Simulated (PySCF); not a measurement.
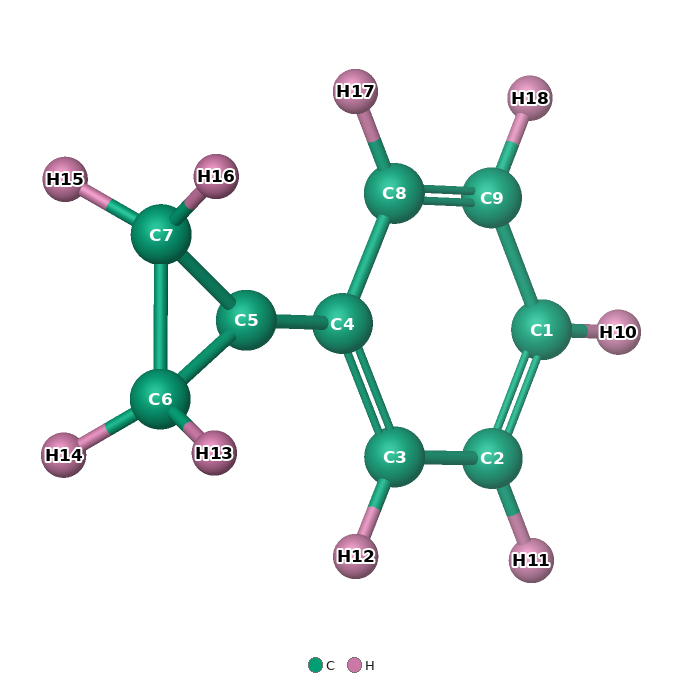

State: neutral, doublet. Computed geometry: GFN2-xTB optimisation. No frequency run is at hand to confirm it as a minimum. Level of theory: UKS B3LYP, pcH-1 on C H, non-relativistic (PySCF 2.14.0). Fermi-contact and spin-dipolar terms alone, no spin-orbit part.

Question. Which nucleus has the largest dipolar (anisotropic) hyperfine coupling?

Answer. 13C at C5: principal values −58.8, −54.2, 113.0 MHz.

List the isotropic and dipolar parts for the nuclei with the largest dipolar parts, one of each equivalent set. Atoms whose distances differ by more than 0.02 Å in this geometry are listed apart.

```tsv
atom	isotope	a_iso (MHz)	dipolar part (MHz)
C5	13C	66.1	−58.8, −54.2, 113.0
C1	13C	26.0	−23.0, −21.3, 44.2
C3	13C	24.1	−19.0, −18.7, 37.7
C4	13C	−41.1	−19.8, 8.1, 11.7
C2	13C	−21.7	−15.8, 7.0, 8.8
H10	1H	−18.9	−11.3, −0.1, 11.4
H12	1H	−16.1	−6.3, −2.1, 8.4
H14	1H	63.3	−3.0, −2.8, 5.8
```

Cost: the PySCF run behind this (18 atoms in its input) took 1.9 min of wall time on one thread of Arm Neoverse V2, with a peak memory of 0.98 GiB. The host was shared with other jobs, which can slow a run.
